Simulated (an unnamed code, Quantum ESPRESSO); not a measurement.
# Complex bands of SrHfO3, cubic perovskite type, lattice constant set to 4.077 Å, part 2 of 4

Aim: how fast states decay in the gap of SrHfO3, cubic perovskite type, lattice constant set to 4.077 Å.

Quantum ESPRESSO 7.5; plane-wave DFT, LDA, JTH PAW pseudopotentials; cross-check by the unnamed code with PAW datasets.

So far. Step 2 (Self-consistent run): The run needed 11 iterations to bring the estimated error under 1e-09 Ry.

The structure was built from a prototype and need not be the compound's stable phase.

### Step 3. Complex band structure

Level of this step: complex band structure by pwcond; plane-wave DFT, LDA, JTH PAW pseudopotentials (Quantum ESPRESSO).

ikind = 0 solves one period of the crystal for all kz, real and complex, at each energy and k across. ewind and epsproj trim the two-dimensional plane-wave basis; nz1 sets the subslabs.

Contents of cbs.in:

```
&inputcond
  outdir = './out'
  prefixl = 'scf'
  band_file = 'cbs'
  ikind = 0
  ewind = 4.0
  epsproj = 1e-05
  nz1 = 7
  energy0 = 4.93
  denergy = -0.17
/
4
  0.00000000 0.00000000 1.00000000
  0.50000000 0.00000000 1.00000000
  0.50000000 0.50000000 1.00000000
  0.25000000 0.00000000 1.00000000
42
```

Run with:

```console
$ OMP_NUM_THREADS=1 mpirun -n 2 pwcond.x -in cbs.in > cbs.out
```

What it wrote:

```text
[banner, memory and clock lines left out]
Program PWCOND v.7.5 starts

          URL

     ./out/scf.save/
     file Sr.LDA_PW-JTH.UPF: wavefunction(s)  5S 0P 4D 0D renormalized
     file O.LDA_PW-JTH.UPF: wavefunction(s)  0S 2P 0P renormalized
     file Hf.LDA_PW-JTH.UPF: wavefunction(s)  5S 5P 6P 5D 0D renormalized

     IMPORTANT: XC functional enforced from input :
     Exchange-correlation= PW
                           (   1   4   0   0   0   0   0)
     Any further DFT definition will be discarded
     Please, verify this is what you really want

     Check: negative core charge=   -0.000003
     Reading collected, re-writing distributed wavefunctions

===== INPUT FILE containing the left lead =====

     GEOMETRY:

     lattice parameter (alat)  =       7.7044  a.u.
     the volume                =     457.3185 (a.u.)^3
     the cross section         =      59.3580 (a.u.)^2
     l of the unit cell        =       1.0000 (alat)
     number of atoms/cell      =            5
     number of atomic types    =            3

     crystal axes: (cart. coord. in units of alat)
               a(1) = (  1.0000  0.0000  0.0000 )
               a(2) = (  0.0000  1.0000  0.0000 )
               a(3) = (  0.0000  0.0000  1.0000 )

   Cartesian axes

     site n.     atom                  positions (alat units)
          1        Sr     tau(  1)=(  0.0000  0.0000  1.0000  )
          2        O      tau(  2)=(  0.5000  0.5000  1.0000  )
          3        Hf     tau(  3)=(  0.5000  0.5000  0.5000  )
          4        O      tau(  4)=(  0.5000  0.0000  0.5000  )
          5        O      tau(  5)=(  0.0000  0.5000  0.5000  )

     nr1s                      =           36
     nr2s                      =           36
     nr3s                      =           36
     nr1sx                     =           36
     nr2sx                     =           36
     nr3sx                     =           36
     nr1                       =           48
     nr2                       =           48
     nr3                       =           48
     nr1x                      =           48
     nr2x                      =           48
     nr3x                      =           48

 _______________________________
  Radii of nonlocal spheres:

     type       ibeta     ang. mom.          radius (alat units)
       Sr         1         0                    0.2853
       Sr         2         0                    0.2853
       Sr         3         1                    0.2853
       Sr         4         1                    0.2853
       Sr         5         2                    0.2853
       Sr         6         2                    0.2853
       O          1         0                    0.1834
       O          2         0                    0.1834
       O          3         1                    0.1834
       O          4         1                    0.1834
       Hf         1         0                    0.3108
       Hf         2         0                    0.3108
       Hf         3         1                    0.3108
       Hf         4         1                    0.3108
       Hf         5         2                    0.3108
       Hf         6         2                    0.3108
----- General information -----

----- Complex band structure calculation -----

     nrx                       =           36
     nry                       =           36
     nz1                       =            7

     energy0               =         4.9E+00
     denergy               =        -1.7E-01
     nenergy               =         42
     ecut2d                =         4.5E+01
     ewind                 =         4.0E+00
     epsproj               =         1.0E-05

     number of k_|| points=    4
                       cryst. coord.
        k(    1) = (   0.0000000   0.0000000), wk =   0.2500000
        k(    2) = (   0.5000000   0.0000000), wk =   0.2500000
        k(    3) = (   0.5000000   0.5000000), wk =   0.2500000
        k(    4) = (   0.2500000   0.0000000), wk =   0.2500000
----- Information about left lead -----

     nocros                   =           26
     noins                    =           34
     norb                     =           86
     norbf                    =           86
     nrz                      =           36

      iorb      type   ibeta   ang. mom.   m       position (alat)
        1        1       1        0        1   taunew(   1)=(  0.0000  0.0000  0.0000)
        2        1       2        0        1   taunew(   2)=(  0.0000  0.0000  0.0000)
        3        1       3        1        1   taunew(   3)=(  0.0000  0.0000  0.0000)
        4        1       3        1        2   taunew(   4)=(  0.0000  0.0000  0.0000)
        5        1       3        1        3   taunew(   5)=(  0.0000  0.0000  0.0000)
        6        1       4        1        1   taunew(   6)=(  0.0000  0.0000  0.0000)
        7        1       4        1        2   taunew(   7)=(  0.0000  0.0000  0.0000)
        8        1       4        1        3   taunew(   8)=(  0.0000  0.0000  0.0000)
        9        1       5        2        1   taunew(   9)=(  0.0000  0.0000  0.0000)
       10        1       5        2        2   taunew(  10)=(  0.0000  0.0000  0.0000)
       11        1       5        2        3   taunew(  11)=(  0.0000  0.0000  0.0000)
       12        1       5        2        4   taunew(  12)=(  0.0000  0.0000  0.0000)
       13        1       5        2        5   taunew(  13)=(  0.0000  0.0000  0.0000)
       14        1       6        2        1   taunew(  14)=(  0.0000  0.0000  0.0000)
       15        1       6        2        2   taunew(  15)=(  0.0000  0.0000  0.0000)
       16        1       6        2        3   taunew(  16)=(  0.0000  0.0000  0.0000)
       17        1       6        2        4   taunew(  17)=(  0.0000  0.0000  0.0000)
       18        1       6        2        5   taunew(  18)=(  0.0000  0.0000  0.0000)
       19        2       1        0        1   taunew(  19)=(  0.5000  0.5000  0.0000)
       20        2       2        0        1   taunew(  20)=(  0.5000  0.5000  0.0000)
       21        2       3        1        1   taunew(  21)=(  0.5000  0.5000  0.0000)
       22        2       3        1        2   taunew(  22)=(  0.5000  0.5000  0.0000)
       23        2       3        1        3   taunew(  23)=(  0.5000  0.5000  0.0000)
       24        2       4        1        1   taunew(  24)=(  0.5000  0.5000  0.0000)
       25        2       4        1        2   taunew(  25)=(  0.5000  0.5000  0.0000)
       26        2       4        1        3   taunew(  26)=(  0.5000  0.5000  0.0000)
       27        3       1        0        1   taunew(  27)=(  0.5000  0.5000  0.5000)
       28        3       2        0        1   taunew(  28)=(  0.5000  0.5000  0.5000)
       29        3       3        1        1   taunew(  29)=(  0.5000  0.5000  0.5000)
       30        3       3        1        2   taunew(  30)=(  0.5000  0.5000  0.5000)
       31        3       3        1        3   taunew(  31)=(  0.5000  0.5000  0.5000)
       32        3       4        1        1   taunew(  32)=(  0.5000  0.5000  0.5000)
       33        3       4        1        2   taunew(  33)=(  0.5000  0.5000  0.5000)
       34        3       4        1        3   taunew(  34)=(  0.5000  0.5000  0.5000)
       35        3       5        2        1   taunew(  35)=(  0.5000  0.5000  0.5000)
       36        3       5        2        2   taunew(  36)=(  0.5000  0.5000  0.5000)
       37        3       5        2        3   taunew(  37)=(  0.5000  0.5000  0.5000)
       38        3       5        2        4   taunew(  38)=(  0.5000  0.5000  0.5000)
       39        3       5        2        5   taunew(  39)=(  0.5000  0.5000  0.5000)
       40        3       6        2        1   taunew(  40)=(  0.5000  0.5000  0.5000)
       41        3       6        2        2   taunew(  41)=(  0.5000  0.5000  0.5000)
       42        3       6        2        3   taunew(  42)=(  0.5000  0.5000  0.5000)
       43        3       6        2        4   taunew(  43)=(  0.5000  0.5000  0.5000)
       44        3       6        2        5   taunew(  44)=(  0.5000  0.5000  0.5000)
       45        2       1        0        1   taunew(  45)=(  0.5000  0.0000  0.5000)
       46        2       2        0        1   taunew(  46)=(  0.5000  0.0000  0.5000)
       47        2       3        1        1   taunew(  47)=(  0.5000  0.0000  0.5000)
       48        2       3        1        2   taunew(  48)=(  0.5000  0.0000  0.5000)
       49        2       3        1        3   taunew(  49)=(  0.5000  0.0000  0.5000)
       50        2       4        1        1   taunew(  50)=(  0.5000  0.0000  0.5000)
       51        2       4        1        2   taunew(  51)=(  0.5000  0.0000  0.5000)
       52        2       4        1        3   taunew(  52)=(  0.5000  0.0000  0.5000)
       53        2       1        0        1   taunew(  53)=(  0.0000  0.5000  0.5000)
       54        2       2        0        1   taunew(  54)=(  0.0000  0.5000  0.5000)
       55        2       3        1        1   taunew(  55)=(  0.0000  0.5000  0.5000)
       56        2       3        1        2   taunew(  56)=(  0.0000  0.5000  0.5000)
       57        2       3        1        3   taunew(  57)=(  0.0000  0.5000  0.5000)
       58        2       4        1        1   taunew(  58)=(  0.0000  0.5000  0.5000)
       59        2       4        1        2   taunew(  59)=(  0.0000  0.5000  0.5000)
       60        2       4        1        3   taunew(  60)=(  0.0000  0.5000  0.5000)
       61        1       1        0        1   taunew(  61)=(  0.0000  0.0000  1.0000)
       62        1       2        0        1   taunew(  62)=(  0.0000  0.0000  1.0000)
       63        1       3        1        1   taunew(  63)=(  0.0000  0.0000  1.0000)
       64        1       3        1        2   taunew(  64)=(  0.0000  0.0000  1.0000)
       65        1       3        1        3   taunew(  65)=(  0.0000  0.0000  1.0000)
       66        1       4        1        1   taunew(  66)=(  0.0000  0.0000  1.0000)
       67        1       4        1        2   taunew(  67)=(  0.0000  0.0000  1.0000)
       68        1       4        1        3   taunew(  68)=(  0.0000  0.0000  1.0000)
       69        1       5        2        1   taunew(  69)=(  0.0000  0.0000  1.0000)
       70        1       5        2        2   taunew(  70)=(  0.0000  0.0000  1.0000)
       71        1       5        2        3   taunew(  71)=(  0.0000  0.0000  1.0000)
       72        1       5        2        4   taunew(  72)=(  0.0000  0.0000  1.0000)
       73        1       5        2        5   taunew(  73)=(  0.0000  0.0000  1.0000)
       74        1       6        2        1   taunew(  74)=(  0.0000  0.0000  1.0000)
       75        1       6        2        2   taunew(  75)=(  0.0000  0.0000  1.0000)
       76        1       6        2        3   taunew(  76)=(  0.0000  0.0000  1.0000)
       77        1       6        2        4   taunew(  77)=(  0.0000  0.0000  1.0000)
       78        1       6        2        5   taunew(  78)=(  0.0000  0.0000  1.0000)
       79        2       1        0        1   taunew(  79)=(  0.5000  0.5000  1.0000)
       80        2       2        0        1   taunew(  80)=(  0.5000  0.5000  1.0000)
       81        2       3        1        1   taunew(  81)=(  0.5000  0.5000  1.0000)
       82        2       3        1        2   taunew(  82)=(  0.5000  0.5000  1.0000)
       83        2       3        1        3   taunew(  83)=(  0.5000  0.5000  1.0000)
       84        2       4        1        1   taunew(  84)=(  0.5000  0.5000  1.0000)
       85        2       4        1        2   taunew(  85)=(  0.5000  0.5000  1.0000)
       86        2       4        1        3   taunew(  86)=(  0.5000  0.5000  1.0000)
 ngper, shell number =          213          31
 ngper, n2d =          213         122
---  E-Ef =    4.9300000  k =    0.0000000   0.0000000
---  ie =          1  ik =          1
 Nchannels of the left tip =            3
 Right moving states:
   k1(2pi/a)   k2(2pi/a)   E-Ef (eV)
   0.1078259   0.0000000   4.9300000
   0.2395139  -0.0000000   4.9300000
   0.2395139  -0.0000000   4.9300000
 Left moving states:
   k1(2pi/a)   k2(2pi/a)   E-Ef (eV)
  -0.1078259   0.0000000   4.9300000
  -0.2395139  -0.0000000   4.9300000
  -0.2395139  -0.0000000   4.9300000

---  E-Ef =    4.7600000  k =    0.0000000   0.0000000
---  ie =          2  ik =          1
 Nchannels of the left tip =            3
 Right moving states:
   k1(2pi/a)   k2(2pi/a)   E-Ef (eV)
   0.0626908   0.0000000   4.7600000
   0.2196746  -0.0000000   4.7600000
   0.2196746  -0.0000000   4.7600000
 Left moving states:
   k1(2pi/a)   k2(2pi/a)   E-Ef (eV)
  -0.0626908   0.0000000   4.7600000
  -0.2196746  -0.0000000   4.7600000
  -0.2196746  -0.0000000   4.7600000
[... further energies and points left out ...]
---  E-Ef =   -1.8700000  k =    0.2500000   0.0000000
---  ie =         41  ik =          4
 Nchannels of the left tip =            2
 Right moving states:
   k1(2pi/a)   k2(2pi/a)   E-Ef (eV)
  -0.0838492   0.0000000  -1.8700000
  -0.2107452   0.0000000  -1.8700000
 Left moving states:
   k1(2pi/a)   k2(2pi/a)   E-Ef (eV)
   0.0838492   0.0000000  -1.8700000
   0.2107452   0.0000000  -1.8700000

---  E-Ef =   -2.0400000  k =    0.2500000   0.0000000
---  ie =         42  ik =          4
 Nchannels of the left tip =            2
 Right moving states:
   k1(2pi/a)   k2(2pi/a)   E-Ef (eV)
  -0.1339793   0.0000000  -2.0400000
  -0.2860882   0.0000000  -2.0400000
 Left moving states:
   k1(2pi/a)   k2(2pi/a)   E-Ef (eV)
   0.1339793   0.0000000  -2.0400000
   0.2860882   0.0000000  -2.0400000

Note: The following floating-point exceptions are signalling: IEEE_UNDERFLOW_FLAG IEEE_DENORMAL
Note: The following floating-point exceptions are signalling: IEEE_UNDERFLOW_FLAG IEEE_DENORMAL
```

This step gave:

* peak of the smallest κ at the zone centre: 0.291 Å⁻¹
* energy of the peak at the zone centre: 2.21 eV
* peak of the smallest κ at (1/2, 0): 0.33 Å⁻¹
* peak of the smallest κ at (1/4, 0): 0.321 Å⁻¹

K across = (0, 0) in the cell's reciprocal vectors; values within 0.0025 1/Å of each other count once, columns are sorted by size at each energy, a dash where no further value was kept. Table of Im kz of the slowest decaying states by energy, zero at the highest filled level of the SCF mesh:

| energy (eV) | decay 1 (Å⁻¹) | decay 2 (Å⁻¹) | decay 3 (Å⁻¹) |
| --- | --- | --- | --- |
| -2.04 | 0.312 | 0.935 | 1.40 |
| -1.70 | 0.231 | 0.499 | 0.916 |
| -1.19 | 0.355 | 0.794 | 0.885 |
| -0.85 | 0.2 | 0.23 | 0.405 |
| -0.34 | 0.373 | 0.426 | 0.452 |
| 0.00 | 0.121 | 0.261 | 0.419 |
| 0.34 | 0.177 | 0.313 | 0.449 |
| 0.85 | 0.228 | 0.339 | 0.474 |
| 1.19 | 0.252 | 0.341 | 0.481 |
| 1.70 | 0.276 | 0.331 | 0.481 |
| 2.04 | 0.287 | 0.314 | 0.475 |
| 2.55 | 0.276 | 0.296 | 0.456 |
| 2.89 | 0.238 | 0.296 | 0.438 |
| 3.23 | 0.183 | 0.289 | 0.413 |
| 3.74 | 0.259 | 0.363 | 0.39 |
| 4.08 | 0.219 | 0.317 | 0.352 |
| 4.59 | 0.085 | 0.212 | 0.234 |
| 4.93 | 0.016 | 0.348 | 0.374 |

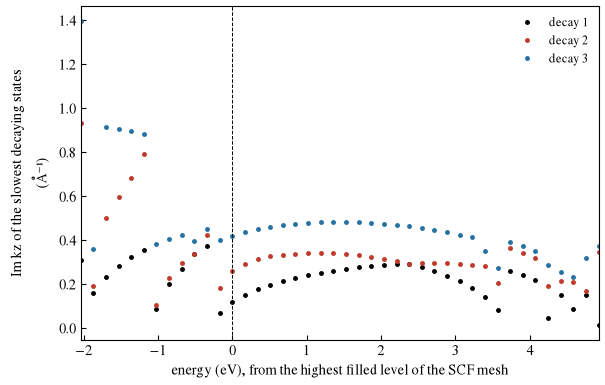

Im kz of the slowest decaying states against energy.

K across = (0, 0) in the cell's reciprocal vectors. Re kz of states that move upwards against energy, zero at the highest filled level of the SCF mesh:

| energy (eV) | channel 1 (Å⁻¹) | channel 2 (Å⁻¹) | channel 3 (Å⁻¹) | channel 4 (Å⁻¹) | channel 5 (Å⁻¹) | channel 6 (Å⁻¹) |
| --- | --- | --- | --- | --- | --- | --- |
| -2.040 | -0.687 | -0.687 | -0.515 | -0.176 | -0.176 | -0.0601 |
| -1.530 | -0.445 | -0.355 | -0.355 | -0.352 | - | - |
| -1.020 | -0.243 | - | - | - | - | - |
| -0.510 | -0.129 | - | - | - | - | - |
| 0.000 | - | - | - | - | - | - |
| 0.510 | - | - | - | - | - | - |
| 1.020 | - | - | - | - | - | - |
| 1.530 | - | - | - | - | - | - |
| 2.040 | - | - | - | - | - | - |
| 2.550 | - | - | - | - | - | - |
| 3.060 | - | - | - | - | - | - |
| 3.570 | - | - | - | - | - | - |
| 4.080 | 0.198 | 0.198 | 0.528 | - | - | - |
| 4.420 | 0.274 | 0.274 | - | - | - | - |

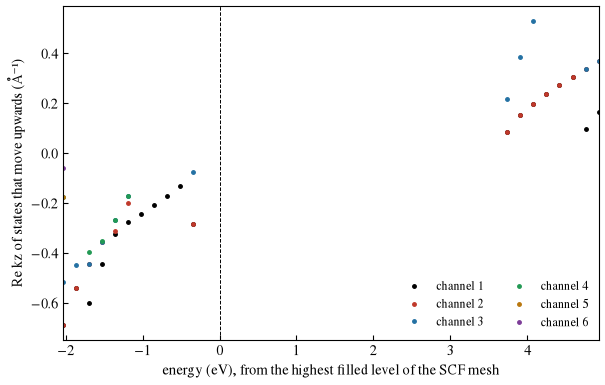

Re kz of states that move upwards against energy.

K across = (1/2, 0) in the cell's reciprocal vectors; values within 0.0025 1/Å of each other count once, columns are sorted by size at each energy, a dash where no further value was kept. Table of Im kz of the slowest decaying states by energy, zero at the highest filled level of the SCF mesh:

| energy (eV) | decay 1 (Å⁻¹) | decay 2 (Å⁻¹) | decay 3 (Å⁻¹) |
| --- | --- | --- | --- |
| -2.04 | 0.15 | 0.172 | 0.182 |
| -1.70 | 0.281 | 0.423 | 0.453 |
| -1.19 | 0.331 | 0.542 | 0.565 |
| -0.85 | 0.459 | 0.589 | 0.707 |
| -0.34 | 0.087 | 0.17 | 0.573 |
| 0.00 | 0.164 | 0.294 | 0.626 |
| 0.34 | 0.211 | 0.343 | 0.438 |
| 0.85 | 0.256 | 0.375 | 0.584 |
| 1.19 | 0.278 | 0.382 | 0.597 |
| 1.70 | 0.303 | 0.378 | 0.605 |
| 2.04 | 0.315 | 0.368 | 0.605 |
| 2.55 | 0.33 | 0.342 | 0.597 |
| 2.89 | 0.317 | 0.337 | 0.587 |
| 3.23 | 0.283 | 0.342 | 0.574 |
| 3.74 | 0.209 | 0.347 | 0.548 |
| 4.08 | 0.123 | 0.348 | 0.526 |
| 4.59 | 0.347 | 0.484 | 0.593 |
| 4.93 | 0.344 | 0.448 | 0.556 |

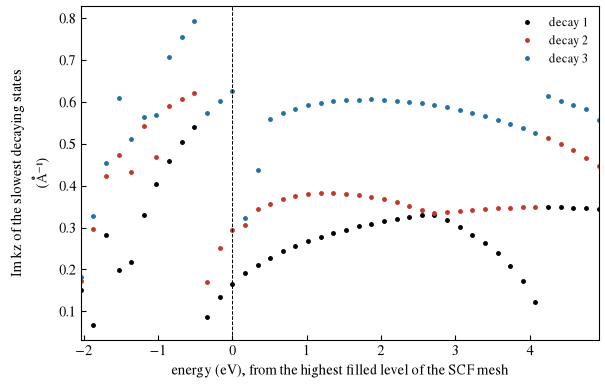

Im kz of the slowest decaying states, plotted against energy.

K across = (1/2, 1/2) in the cell's reciprocal vectors; values within 0.0025 1/Å of each other count once, columns are sorted by size at each energy, a dash where no further value was kept. Im kz of the slowest decaying states against energy, zero at the highest filled level of the SCF mesh:

| energy (eV) | decay 1 (Å⁻¹) | decay 2 (Å⁻¹) | decay 3 (Å⁻¹) |
| --- | --- | --- | --- |
| -2.04 | 0.16 | 0.542 | 1.03 |
| -1.70 | 0.125 | 0.576 | 1.04 |
| -1.19 | 0.615 | 1.04 | 1.09 |
| -0.85 | 0.04 | 0.636 | 0.977 |
| -0.34 | 0.172 | 0.661 | 0.699 |
| 0.00 | 0.025 | 0.049 | 0.213 |
| 0.34 | 0.245 | 0.264 | 0.684 |
| 0.85 | 0.28 | 0.396 | 0.695 |
| 1.19 | 0.298 | 0.452 | 0.7 |
| 1.70 | 0.32 | 0.51 | 0.704 |
| 2.04 | 0.331 | 0.535 | 0.704 |
| 2.55 | 0.344 | 0.557 | 0.701 |
| 2.89 | 0.351 | 0.561 | 0.697 |
| 3.23 | 0.356 | 0.559 | 0.691 |
| 3.74 | 0.36 | 0.544 | 0.678 |
| 4.08 | 0.361 | 0.526 | 0.666 |
| 4.59 | 0.36 | 0.485 | 0.646 |
| 4.93 | 0.357 | 0.449 | 0.614 |

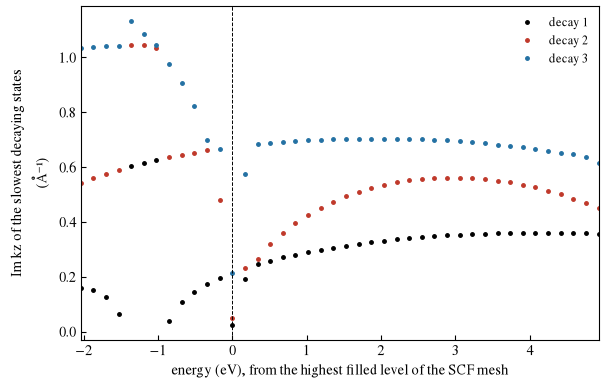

Im kz of the slowest decaying states against energy.

K across = (1/4, 0) in the cell's reciprocal vectors; values within 0.0025 1/Å of each other count once, columns are sorted by size at each energy, a dash where no further value was kept. The Im kz of the slowest decaying states by energy, zero at the highest filled level of the SCF mesh:

| energy (eV) | decay 1 (Å⁻¹) | decay 2 (Å⁻¹) | decay 3 (Å⁻¹) |
| --- | --- | --- | --- |
| -2.04 | 0.081 | 0.244 | 0.514 |
| -1.53 | 0.02 | 0.043 | 0.141 |
| -1.02 | 0.028 | 0.422 | 0.434 |
| -0.51 | 0.265 | 0.552 | 0.574 |
| 0.00 | 0.155 | 0.278 | 0.43 |
| 0.17 | 0.182 | 0.309 | 0.45 |
| 0.68 | 0.236 | 0.352 | 0.485 |
| 1.19 | 0.272 | 0.363 | 0.498 |
| 1.70 | 0.298 | 0.355 | 0.497 |
| 2.21 | 0.316 | 0.332 | 0.487 |
| 2.72 | 0.294 | 0.328 | 0.466 |
| 3.40 | 0.205 | 0.338 | 0.42 |
| 3.91 | 0.34 | 0.369 | 0.538 |
| 4.42 | 0.291 | 0.336 | 0.455 |
| 4.93 | 0.134 | 0.246 | 0.32 |

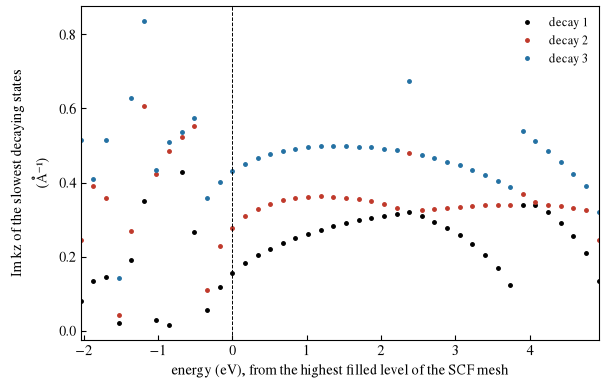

Im kz of the slowest decaying states, plotted against energy.

(Continued in part 3 of 4.)

[Logs are printed without paths, hosts, clocks, repeated set-up lines and the standing remarks that a program may print on its own settings, such as how far it seeks lower states.]

[Hosts, paths, dates, database ids (printed as entryN), source tags and the programs' standing remarks are cut or masked in the printed files.]

[Maps of the electrostatic potential energy from the unnamed code leave out the sawtooth potential of an applied field or a dipole correction, so their vacuum need not be flat; planar profiles and work functions include it.]
